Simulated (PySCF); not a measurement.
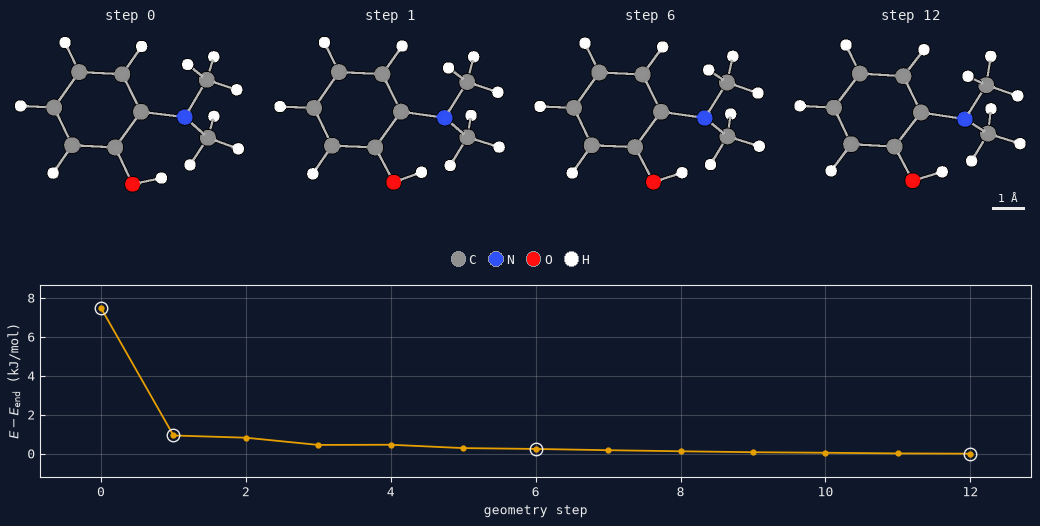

Frames of a relaxation of C₈H₁₁NO, marked on the history of the run. A ball-and-stick model, seen at a tilt.

The start comes from GFN2-xTB.

Theory: PBE0-D3(BJ)/def2-SVP geometry optimisation, gas phase (PySCF). 

Q: Describe the path.

A: After 12 geometry steps the energy has fallen by 7.48 kJ/mol. The atom that moves furthest after the best rigid fit is an H atom (0.48 Å). Largest moves by element: H 0.48 Å, O 0.26 Å, C 0.24 Å, N 0.08 Å. Some distances before and after: C–O 1.360 → 1.338 Å, C–C 1.383 → 1.395 Å, C–H 1.080 → 1.092 Å, H–O 0.970 → 0.982 Å. Among the angles between lasting bonds that change: C–O–H 107.1° → 102.8°, C–C–O 119.6° → 121.9°. The run took about 5 core-minutes on a shared host. From step 0 to 1: an H atom moves most (0.21 Å), energy −6.55 kJ/mol. From step 1 to 6: an H atom moves most (0.09 Å), energy −0.69 kJ/mol. From step 6 to 12: an H atom moves most (0.24 Å), energy −0.24 kJ/mol.
